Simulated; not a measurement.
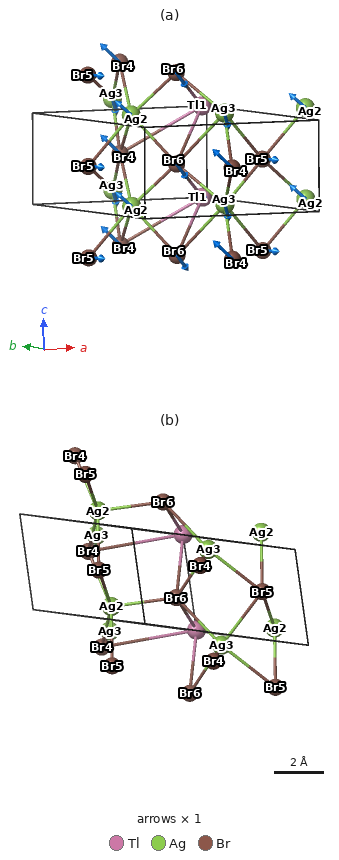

The structure of crystalline TlAg$_{2}$Br$_{3}$ (built on the YB2Ru3-191 type type) before (top) and after (bottom) a relaxation, at one scale. The blue arrows give the displacements (the part carried along by the change of the cell is left out), at their true length.

Style: ball-and-stick. Shown: the cell of the calculation, from a free direction.

Case: shaken.

These are results of DFT, PBEsol, plane waves, PAW, not measurements. (plane-wave cutoff 420 eV; k-point mesh 6 × 6 × 6; occupations fermi dirac; smearing width 0.05 eV; no spin polarisation; cell and atoms relaxed; force threshold 0.01 eV/Å; at most 120 steps)

**What changed between the two?**

The run was cut off at its time limit before the relaxation converged, so the last structure is only a point on the way. The atom that moves furthest relative to the cell is Br4 (1.19 Å roughly along [−1 0 2]). Largest moves by element: Br 1.19 Å, Ag 0.94 Å, Tl 0.27 Å. Cell: a 7.296 → 6.870 Å (−5.8 %), b 7.182 → 7.172 Å (−0.1 %), c 3.785 → 4.073 Å (+7.6 %), α 89.6° → 89.7°, β 89.0° → 106.8°, γ 119.7° → 121.6°. Volume −6.6 %. Near-neighbour distances that change, for instance: Ag2–Br6 2.769 → 4.871 Å, Ag3–Br4 2.779 → 4.860 Å, Ag2–Ag3 4.277 → 2.897 Å, Tl1–Br4 4.365 → 3.297 Å. Bonds break: Ag2–Br6 (2.77 → 4.87 Å), Ag3–Br4 (2.78 → 4.86 Å). Bond angles that change, for instance: Ag2–Br5–Ag3 177.0° → 123.8°, Ag2–Br5–Ag3 173.1° → 123.5°, Ag2–Br4–Ag3 176.1° → 127.0°. The space group stays P1 (No. 1). Over 22 accepted moves (25 points after the start) the energy falls by 1.126 eV per cell of the calculation. The largest force component goes from 0.57 to 0.025 eV/Å. Pressure: −0.02 GPa at the start and 0.04 GPa at the end. The line search rejected the trial steps at points 14, 21 of the run. At 1 point the geometry stayed and the basis and grid were re-selected for the new cell (energy shift of 11.1 meV per cell of the calculation at most each time).

The PBEsol relaxation behind this (6 atoms in its input) was stopped at its time limit after 25 min of wall time on 2 threads of AMD EPYC (Zen 3), with a peak memory of 0.93 GiB. The command was `dft run input.yaml --threads 2 --pin off --max-ram 2211MiB --backend cpu --events-out ev --progress --plain --runs-dir out`. The host was shared, so the time is rough. The program was a development build.
